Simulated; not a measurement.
Run report: AlNH$_{5}$Cl, molecular dynamics (part 1 of 4)

System: AlNH$_{5}$Cl.
Method: RKS PBE/def2-TZVP.

It belongs to a series of runs on one base structure; here: dynamics from the highest image of the converged band. Figures and captions count atoms from 1; the log counts them from 0 in places.

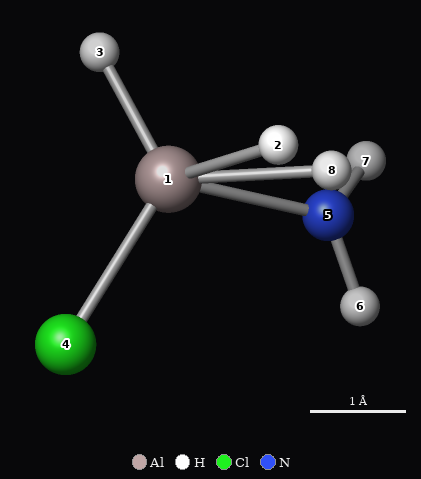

*The starting structure (ball-and-stick view, seen at a tilt; atoms are numbered from 1 in the order of the input). Sticks mark near contacts.*

Bond lengths as drawn: Al–Cl 2.12 Å, Al–H 1.58 to 1.81 Å, Al–N 1.90 Å and H–N 1.02 Å.

**The input**
```yaml
crystal:
  periodic: [false, false, false]
  atoms:
    - { symbol: Al, position_ang: [-0.003905, -0.371258, -0.017371] }
    - { symbol: H, position_ang: [-0.400255, 0.094256, 1.682287] }
    - { symbol: H, position_ang: [1.474953, 0.084698, -0.352461] }
    - { symbol: Cl, position_ang: [-1.657258, 0.188359, -1.225646] }
    - { symbol: "N", position_ang: [-0.219474, -2.062593, 0.826164] }
    - { symbol: H, position_ang: [-1.087174, -2.589183, 0.726404] }
    - { symbol: H, position_ang: [0.557325, -2.701988, 0.990975] }
    - { symbol: H, position_ang: [-0.371711, -0.920092, 1.657447] }
basis:
  gaussian: { orbitals: def2-TZVP }
hamiltonian:
  xc: pbe
md:
  timestep: 0.5
  n_steps: 200
  ensemble: nve
  temperature: 300.0
  initial_velocities: maxwell_boltzmann
  seed: 5489
```

Hardware: 4 threads of Arm Neoverse V2, 24 GiB of memory available, shared host.

Run as:
```bash
dft run input.yaml --threads 4 --pin off --max-ram 5120MiB --backend cpu --events-out ev --progress --plain --runs-dir out
```

**Output**
```
Engine: dft, aarch64-unknown-linux-gnu
Functional definition: PBE
  parameter kappa = 0.804
  parameter beta = 0.06672455060314922
  exchange = pbe_x(kappa = kappa, mu = beta*pi^2/3)
  correlation = pbe_c(beta = beta)
890 factors; their error is unknown
mean field evaluation 1: about -20673.1918 eV, gradient 7.1e1 eV
mean field evaluation 2: about -20636.9998 eV, gradient 1.3e2 eV
mean field evaluation 4: about -20682.6753 eV, gradient 9.2e0 eV
mean field evaluation 8: about -20682.8610 eV, gradient 2.1e-1 eV
mean field evaluation 16: about -20682.8481 eV, gradient 2.6e-4 eV
mean field -20682.84805975 eV, -760.0806468579 hartree, gradient 3.3e-5 eV, S^2 0.000000; 0 other end points of the search recorded, 0 dependent functions left out
the calculation of the forces begins
reference -20682.84810098 eV, -760.0806483732 hartree; 21, 21 occupied and 114, 114 virtual orbitals, 890 factors
md step     0: t =     0.00 fs  T =   300.0 K  F+E_penalty+E_count = -20682.84805975 eV  E_kin = 0.232668 eV  conserved = -20682.61539175 eV  (28 SCF iters)
these checks for a lower state are left out or cut short: starts, cluster_reference, orbital_swaps, neighbouring_geometries, increment
890 factors; their error is unknown
mean field -20682.84504957 eV, -760.0805362360 hartree, gradient 2.2e-5 eV, S^2 0.000000; 0 other end points of the search recorded, 0 dependent functions left out
the calculation of the forces begins
reference -20682.84509082 eV, -760.0805377517 hartree; 21, 21 occupied and 114, 114 virtual orbitals, 890 factors
md step     1: t =     0.50 fs  T =   296.2 K  F+E_penalty+E_count = -20682.84504957 eV  E_kin = 0.229702 eV  conserved = -20682.61534788 eV  (30 SCF iters)
[... from here on the SCF iterations and repeated set-up lines of each step are left out, up to the last step ...]
md step     2: t =     1.00 fs  T =   285.0 K  F+E_penalty+E_count = -20682.83624218 eV  E_kin = 0.221016 eV  conserved = -20682.61522590 eV  (30 SCF iters)
md step     3: t =     1.50 fs  T =   268.8 K  F+E_penalty+E_count = -20682.82354346 eV  E_kin = 0.208479 eV  conserved = -20682.61506400 eV  (30 SCF iters)
md step     4: t =     2.00 fs  T =   250.9 K  F+E_penalty+E_count = -20682.80948157 eV  E_kin = 0.194569 eV  conserved = -20682.61491279 eV  (30 SCF iters)
md step     5: t =     2.50 fs  T =   234.2 K  F+E_penalty+E_count = -20682.79642569 eV  E_kin = 0.181614 eV  conserved = -20682.61481199 eV  (30 SCF iters)
md step     6: t =     3.00 fs  T =   220.7 K  F+E_penalty+E_count = -20682.78597453 eV  E_kin = 0.171203 eV  conserved = -20682.61477154 eV  (30 SCF iters)
md step     7: t =     3.50 fs  T =   211.5 K  F+E_penalty+E_count = -20682.77879682 eV  E_kin = 0.164027 eV  conserved = -20682.61476995 eV  (30 SCF iters)
md step     8: t =     4.00 fs  T =   206.5 K  F+E_penalty+E_count = -20682.77495214 eV  E_kin = 0.160182 eV  conserved = -20682.61476996 eV  (30 SCF iters)
md step     9: t =     4.50 fs  T =   205.9 K  F+E_penalty+E_count = -20682.77446063 eV  E_kin = 0.159721 eV  conserved = -20682.61473994 eV  (29 SCF iters)
md step    10: t =     5.00 fs  T =   210.3 K  F+E_penalty+E_count = -20682.77779740 eV  E_kin = 0.163129 eV  conserved = -20682.61466866 eV  (29 SCF iters)
md step    11: t =     5.50 fs  T =   221.1 K  F+E_penalty+E_count = -20682.78607980 eV  E_kin = 0.171511 eV  conserved = -20682.61456902 eV  (29 SCF iters)
md step    12: t =     6.00 fs  T =   240.4 K  F+E_penalty+E_count = -20682.80088446 eV  E_kin = 0.186411 eV  conserved = -20682.61447355 eV  (29 SCF iters)
md step    13: t =     6.50 fs  T =   269.9 K  F+E_penalty+E_count = -20682.82376207 eV  E_kin = 0.209335 eV  conserved = -20682.61442706 eV  (29 SCF iters)
md step    14: t =     7.00 fs  T =   310.9 K  F+E_penalty+E_count = -20682.85557163 eV  E_kin = 0.241091 eV  conserved = -20682.61448043 eV  (29 SCF iters)
md step    15: t =     7.50 fs  T =   362.4 K  F+E_penalty+E_count = -20682.89574915 eV  E_kin = 0.281062 eV  conserved = -20682.61468677 eV  (29 SCF iters)
md step    16: t =     8.00 fs  T =   421.0 K  F+E_penalty+E_count = -20682.94159226 eV  E_kin = 0.326494 eV  conserved = -20682.61509846 eV  (29 SCF iters)
md step    17: t =     8.50 fs  T =   479.5 K  F+E_penalty+E_count = -20682.98764168 eV  E_kin = 0.371890 eV  conserved = -20682.61575121 eV  (29 SCF iters)
md step    18: t =     9.00 fs  T =   527.1 K  F+E_penalty+E_count = -20683.02543004 eV  E_kin = 0.408819 eV  conserved = -20682.61661136 eV  (29 SCF iters)
md step    19: t =     9.50 fs  T =   550.5 K  F+E_penalty+E_count = -20683.04440542 eV  E_kin = 0.426946 eV  conserved = -20682.61745893 eV  (28 SCF iters)
md step    20: t =    10.00 fs  T =   538.8 K  F+E_penalty+E_count = -20683.03562786 eV  E_kin = 0.417862 eV  conserved = -20682.61776599 eV  (29 SCF iters)
md step    21: t =    10.50 fs  T =   493.5 K  F+E_penalty+E_count = -20682.99957200 eV  E_kin = 0.382735 eV  conserved = -20682.61683658 eV  (29 SCF iters)
md step    22: t =    11.00 fs  T =   439.3 K  F+E_penalty+E_count = -20682.95523508 eV  E_kin = 0.340682 eV  conserved = -20682.61455327 eV  (29 SCF iters)
md step    23: t =    11.50 fs  T =   422.1 K  F+E_penalty+E_count = -20682.93966241 eV  E_kin = 0.327378 eV  conserved = -20682.61228437 eV  (29 SCF iters)
md step    24: t =    12.00 fs  T =   483.1 K  F+E_penalty+E_count = -20682.98688161 eV  E_kin = 0.374711 eV  conserved = -20682.61217099 eV  (29 SCF iters)
md step    25: t =    12.50 fs  T =   623.4 K  F+E_penalty+E_count = -20683.09811242 eV  E_kin = 0.483472 eV  conserved = -20682.61464044 eV  (29 SCF iters)
md step    26: t =    13.00 fs  T =   797.7 K  F+E_penalty+E_count = -20683.23640452 eV  E_kin = 0.618659 eV  conserved = -20682.61774528 eV  (29 SCF iters)
md step    27: t =    13.50 fs  T =   947.0 K  F+E_penalty+E_count = -20683.35395547 eV  E_kin = 0.734473 eV  conserved = -20682.61948284 eV  (29 SCF iters)
md step    28: t =    14.00 fs  T =  1034.2 K  F+E_penalty+E_count = -20683.42154264 eV  E_kin = 0.802091 eV  conserved = -20682.61945138 eV  (29 SCF iters)
md step    29: t =    14.50 fs  T =  1054.6 K  F+E_penalty+E_count = -20683.43626483 eV  E_kin = 0.817924 eV  conserved = -20682.61834058 eV  (29 SCF iters)
md step    30: t =    15.00 fs  T =  1026.0 K  F+E_penalty+E_count = -20683.41268376 eV  E_kin = 0.795753 eV  conserved = -20682.61693075 eV  (29 SCF iters)
md step    31: t =    15.50 fs  T =   974.3 K  F+E_penalty+E_count = -20683.37130899 eV  E_kin = 0.755630 eV  conserved = -20682.61567894 eV  (29 SCF iters)
md step    32: t =    16.00 fs  T =   923.8 K  F+E_penalty+E_count = -20683.33120574 eV  E_kin = 0.716449 eV  conserved = -20682.61475675 eV  (29 SCF iters)
md step    33: t =    16.50 fs  T =   893.1 K  F+E_penalty+E_count = -20683.30684582 eV  E_kin = 0.692660 eV  conserved = -20682.61418594 eV  (29 SCF iters)
md step    34: t =    17.00 fs  T =   894.1 K  F+E_penalty+E_count = -20683.30738912 eV  E_kin = 0.693450 eV  conserved = -20682.61393888 eV  (29 SCF iters)
md step    35: t =    17.50 fs  T =   932.1 K  F+E_penalty+E_count = -20683.33687001 eV  E_kin = 0.722871 eV  conserved = -20682.61399873 eV  (29 SCF iters)
md step    36: t =    18.00 fs  T =  1005.7 K  F+E_penalty+E_count = -20683.39435005 eV  E_kin = 0.779962 eV  conserved = -20682.61438811 eV  (29 SCF iters)
md step    37: t =    18.50 fs  T =  1106.9 K  F+E_penalty+E_count = -20683.47361507 eV  E_kin = 0.858452 eV  conserved = -20682.61516297 eV  (29 SCF iters)
md step    38: t =    19.00 fs  T =  1220.0 K  F+E_penalty+E_count = -20683.56251527 eV  E_kin = 0.946148 eV  conserved = -20682.61636723 eV  (29 SCF iters)
md step    39: t =    19.50 fs  T =  1321.4 K  F+E_penalty+E_count = -20683.64270839 eV  E_kin = 1.024791 eV  conserved = -20682.61791779 eV  (27 SCF iters)
md step    40: t =    20.00 fs  T =  1382.5 K  F+E_penalty+E_count = -20683.69160047 eV  E_kin = 1.072198 eV  conserved = -20682.61940216 eV  (29 SCF iters)
md step    41: t =    20.50 fs  T =  1378.9 K  F+E_penalty+E_count = -20683.68934723 eV  E_kin = 1.069434 eV  conserved = -20682.61991299 eV  (29 SCF iters)
md step    42: t =    21.00 fs  T =  1307.8 K  F+E_penalty+E_count = -20683.63262152 eV  E_kin = 1.014249 eV  conserved = -20682.61837240 eV  (29 SCF iters)
md step    43: t =    21.50 fs  T =  1204.5 K  F+E_penalty+E_count = -20683.54904911 eV  E_kin = 0.934195 eV  conserved = -20682.61485421 eV  (29 SCF iters)
md step    44: t =    22.00 fs  T =  1136.5 K  F+E_penalty+E_count = -20683.49320264 eV  E_kin = 0.881403 eV  conserved = -20682.61180002 eV  (29 SCF iters)
md step    45: t =    22.50 fs  T =  1157.9 K  F+E_penalty+E_count = -20683.51016955 eV  E_kin = 0.898026 eV  conserved = -20682.61214341 eV  (29 SCF iters)
md step    46: t =    23.00 fs  T =  1262.8 K  F+E_penalty+E_count = -20683.59492817 eV  E_kin = 0.979397 eV  conserved = -20682.61553093 eV  (29 SCF iters)
md step    47: t =    23.50 fs  T =  1390.3 K  F+E_penalty+E_count = -20683.69707611 eV  E_kin = 1.078246 eV  conserved = -20682.61883059 eV  (29 SCF iters)
md step    48: t =    24.00 fs  T =  1475.8 K  F+E_penalty+E_count = -20683.76453942 eV  E_kin = 1.144542 eV  conserved = -20682.61999758 eV  (29 SCF iters)
md step    49: t =    24.50 fs  T =  1490.2 K  F+E_penalty+E_count = -20683.77499805 eV  E_kin = 1.155733 eV  conserved = -20682.61926540 eV  (29 SCF iters)
md step    50: t =    25.00 fs  T =  1441.1 K  F+E_penalty+E_count = -20683.73538770 eV  E_kin = 1.117660 eV  conserved = -20682.61772801 eV  (29 SCF iters)
md step    51: t =    25.50 fs  T =  1354.7 K  F+E_penalty+E_count = -20683.66683203 eV  E_kin = 1.050629 eV  conserved = -20682.61620280 eV  (29 SCF iters)
md step    52: t =    26.00 fs  T =  1259.7 K  F+E_penalty+E_count = -20683.59199235 eV  E_kin = 0.976959 eV  conserved = -20682.61503312 eV  (29 SCF iters)
md step    53: t =    26.50 fs  T =  1179.5 K  F+E_penalty+E_count = -20683.52904730 eV  E_kin = 0.914772 eV  conserved = -20682.61427539 eV  (29 SCF iters)
md step    54: t =    27.00 fs  T =  1129.9 K  F+E_penalty+E_count = -20683.49015921 eV  E_kin = 0.876271 eV  conserved = -20682.61388799 eV  (29 SCF iters)
md step    55: t =    27.50 fs  T =  1119.0 K  F+E_penalty+E_count = -20683.48169450 eV  E_kin = 0.867856 eV  conserved = -20682.61383824 eV  (29 SCF iters)
md step    56: t =    28.00 fs  T =  1148.1 K  F+E_penalty+E_count = -20683.50453464 eV  E_kin = 0.890390 eV  conserved = -20682.61414422 eV  (29 SCF iters)
md step    57: t =    28.50 fs  T =  1210.6 K  F+E_penalty+E_count = -20683.55379432 eV  E_kin = 0.938920 eV  conserved = -20682.61487424 eV  (29 SCF iters)
md step    58: t =    29.00 fs  T =  1291.8 K  F+E_penalty+E_count = -20683.61796985 eV  E_kin = 1.001870 eV  conserved = -20682.61609999 eV  (27 SCF iters)
md step    59: t =    29.50 fs  T =  1367.5 K  F+E_penalty+E_count = -20683.67831110 eV  E_kin = 1.060541 eV  conserved = -20682.61776965 eV  (29 SCF iters)
md step    60: t =    30.00 fs  T =  1406.7 K  F+E_penalty+E_count = -20683.71041931 eV  E_kin = 1.090950 eV  conserved = -20682.61946969 eV  (29 SCF iters)
md step    61: t =    30.50 fs  T =  1381.3 K  F+E_penalty+E_count = -20683.69148990 eV  E_kin = 1.071295 eV  conserved = -20682.62019529 eV  (29 SCF iters)
md step    62: t =    31.00 fs  T =  1285.6 K  F+E_penalty+E_count = -20683.61571529 eV  E_kin = 0.997046 eV  conserved = -20682.61866918 eV  (29 SCF iters)
md step    63: t =    31.50 fs  T =  1156.0 K  F+E_penalty+E_count = -20683.51146703 eV  E_kin = 0.896579 eV  conserved = -20682.61488797 eV  (29 SCF iters)
md step    64: t =    32.00 fs  T =  1065.1 K  F+E_penalty+E_count = -20683.43769017 eV  E_kin = 0.826033 eV  conserved = -20682.61165726 eV  (29 SCF iters)
md step    65: t =    32.50 fs  T =  1069.7 K  F+E_penalty+E_count = -20683.44191674 eV  E_kin = 0.829587 eV  conserved = -20682.61232992 eV  (29 SCF iters)
md step    66: t =    33.00 fs  T =  1157.7 K  F+E_penalty+E_count = -20683.51413063 eV  E_kin = 0.897885 eV  conserved = -20682.61624540 eV  (29 SCF iters)
md step    67: t =    33.50 fs  T =  1258.8 K  F+E_penalty+E_count = -20683.59589675 eV  E_kin = 0.976243 eV  conserved = -20682.61965410 eV  (29 SCF iters)
md step    68: t =    34.00 fs  T =  1305.3 K  F+E_penalty+E_count = -20683.63281975 eV  E_kin = 1.012364 eV  conserved = -20682.62045544 eV  (30 SCF iters)
md step    69: t =    34.50 fs  T =  1274.0 K  F+E_penalty+E_count = -20683.60735347 eV  E_kin = 0.988102 eV  conserved = -20682.61925195 eV  (30 SCF iters)
md step    70: t =    35.00 fs  T =  1180.9 K  F+E_penalty+E_count = -20683.53327926 eV  E_kin = 0.915851 eV  conserved = -20682.61742795 eV  (29 SCF iters)
md step    71: t =    35.50 fs  T =  1057.7 K  F+E_penalty+E_count = -20683.43616542 eV  E_kin = 0.820311 eV  conserved = -20682.61585477 eV  (29 SCF iters)
md step    72: t =    36.00 fs  T =   934.6 K  F+E_penalty+E_count = -20683.33959853 eV  E_kin = 0.724818 eV  conserved = -20682.61478011 eV  (29 SCF iters)
md step    73: t =    36.50 fs  T =   833.3 K  F+E_penalty+E_count = -20683.26040388 eV  E_kin = 0.646263 eV  conserved = -20682.61414099 eV  (29 SCF iters)
md step    74: t =    37.00 fs  T =   767.2 K  F+E_penalty+E_count = -20683.20886430 eV  E_kin = 0.595033 eV  conserved = -20682.61383110 eV  (29 SCF iters)
md step    75: t =    37.50 fs  T =   742.9 K  F+E_penalty+E_count = -20683.18997547 eV  E_kin = 0.576155 eV  conserved = -20682.61382028 eV  (29 SCF iters)
md step    76: t =    38.00 fs  T =   760.3 K  F+E_penalty+E_count = -20683.20380665 eV  E_kin = 0.589641 eV  conserved = -20682.61416595 eV  (29 SCF iters)
md step    77: t =    38.50 fs  T =   812.0 K  F+E_penalty+E_count = -20683.24469484 eV  E_kin = 0.629726 eV  conserved = -20682.61496928 eV  (28 SCF iters)
md step    78: t =    39.00 fs  T =   881.5 K  F+E_penalty+E_count = -20683.29993240 eV  E_kin = 0.683640 eV  conserved = -20682.61629194 eV  (29 SCF iters)
md step    79: t =    39.50 fs  T =   942.9 K  F+E_penalty+E_count = -20683.34929694 eV  E_kin = 0.731291 eV  conserved = -20682.61800594 eV  (29 SCF iters)
md step    80: t =    40.00 fs  T =   964.7 K  F+E_penalty+E_count = -20683.36773487 eV  E_kin = 0.748161 eV  conserved = -20682.61957376 eV  (29 SCF iters)
md step    81: t =    40.50 fs  T =   921.0 K  F+E_penalty+E_count = -20683.33423464 eV  E_kin = 0.714292 eV  conserved = -20682.61994298 eV  (29 SCF iters)
md step    82: t =    41.00 fs  T =   811.5 K  F+E_penalty+E_count = -20683.24749918 eV  E_kin = 0.629401 eV  conserved = -20682.61809780 eV  (29 SCF iters)
md step    83: t =    41.50 fs  T =   676.3 K  F+E_penalty+E_count = -20683.13904951 eV  E_kin = 0.524476 eV  conserved = -20682.61457353 eV  (29 SCF iters)
md step    84: t =    42.00 fs  T =   580.9 K  F+E_penalty+E_count = -20683.06270029 eV  E_kin = 0.450530 eV  conserved = -20682.61217069 eV  (29 SCF iters)
md step    85: t =    42.50 fs  T =   568.2 K  F+E_penalty+E_count = -20683.05390413 eV  E_kin = 0.440693 eV  conserved = -20682.61321126 eV  (29 SCF iters)
md step    86: t =    43.00 fs  T =   620.7 K  F+E_penalty+E_count = -20683.09779658 eV  E_kin = 0.481396 eV  conserved = -20682.61640087 eV  (29 SCF iters)
md step    87: t =    43.50 fs  T =   680.7 K  F+E_penalty+E_count = -20683.14662383 eV  E_kin = 0.527897 eV  conserved = -20682.61872672 eV  (29 SCF iters)
md step    88: t =    44.00 fs  T =   700.5 K  F+E_penalty+E_count = -20683.16229838 eV  E_kin = 0.543307 eV  conserved = -20682.61899126 eV  (29 SCF iters)
md step    89: t =    44.50 fs  T =   668.2 K  F+E_penalty+E_count = -20683.13614223 eV  E_kin = 0.518194 eV  conserved = -20682.61794816 eV  (29 SCF iters)
md step    90: t =    45.00 fs  T =   597.9 K  F+E_penalty+E_count = -20683.08033534 eV  E_kin = 0.463676 eV  conserved = -20682.61665977 eV  (29 SCF iters)
md step    91: t =    45.50 fs  T =   512.0 K  F+E_penalty+E_count = -20683.01272476 eV  E_kin = 0.397084 eV  conserved = -20682.61564031 eV  (29 SCF iters)
md step    92: t =    46.00 fs  T =   430.0 K  F+E_penalty+E_count = -20682.94844549 eV  E_kin = 0.333511 eV  conserved = -20682.61493486 eV  (29 SCF iters)
md step    93: t =    46.50 fs  T =   366.1 K  F+E_penalty+E_count = -20682.89841599 eV  E_kin = 0.283970 eV  conserved = -20682.61444605 eV  (29 SCF iters)
md step    94: t =    47.00 fs  T =   330.3 K  F+E_penalty+E_count = -20682.87030001 eV  E_kin = 0.256166 eV  conserved = -20682.61413373 eV  (29 SCF iters)
md step    95: t =    47.50 fs  T =   328.6 K  F+E_penalty+E_count = -20682.86890465 eV  E_kin = 0.254850 eV  conserved = -20682.61405434 eV  (29 SCF iters)
md step    96: t =    48.00 fs  T =   362.3 K  F+E_penalty+E_count = -20682.89527384 eV  E_kin = 0.280949 eV  conserved = -20682.61432475 eV  (29 SCF iters)
md step    97: t =    48.50 fs  T =   425.4 K  F+E_penalty+E_count = -20682.94496928 eV  E_kin = 0.329903 eV  conserved = -20682.61506636 eV  (28 SCF iters)
md step    98: t =    49.00 fs  T =   503.0 K  F+E_penalty+E_count = -20683.00644201 eV  E_kin = 0.390117 eV  conserved = -20682.61632469 eV  (29 SCF iters)
md step    99: t =    49.50 fs  T =   571.1 K  F+E_penalty+E_count = -20683.06082072 eV  E_kin = 0.442893 eV  conserved = -20682.61792758 eV  (29 SCF iters)
md step   100: t =    50.00 fs  T =   600.8 K  F+E_penalty+E_count = -20683.08527443 eV  E_kin = 0.465982 eV  conserved = -20682.61929220 eV  (29 SCF iters)
md step   101: t =    50.50 fs  T =   571.3 K  F+E_penalty+E_count = -20683.06248665 eV  E_kin = 0.443084 eV  conserved = -20682.61940223 eV  (29 SCF iters)
md step   102: t =    51.00 fs  T =   487.5 K  F+E_penalty+E_count = -20682.99556133 eV  E_kin = 0.378096 eV  conserved = -20682.61746572 eV  (29 SCF iters)
md step   103: t =    51.50 fs  T =   391.1 K  F+E_penalty+E_count = -20682.91764843 eV  E_kin = 0.303330 eV  conserved = -20682.61431870 eV  (30 SCF iters)
md step   104: t =    52.00 fs  T =   341.2 K  F+E_penalty+E_count = -20682.87725204 eV  E_kin = 0.264602 eV  conserved = -20682.61265010 eV  (30 SCF iters)
md step   105: t =    52.50 fs  T =   367.8 K  F+E_penalty+E_count = -20682.89939747 eV  E_kin = 0.285269 eV  conserved = -20682.61412799 eV  (30 SCF iters)
```

Cost: the PBE/def2-TZVP dynamics run behind this (8 atoms in its input) took 3.1 min of wall time on 4 threads of Arm Neoverse V2. The machine was shared, so the time is rough. The program was a development build.
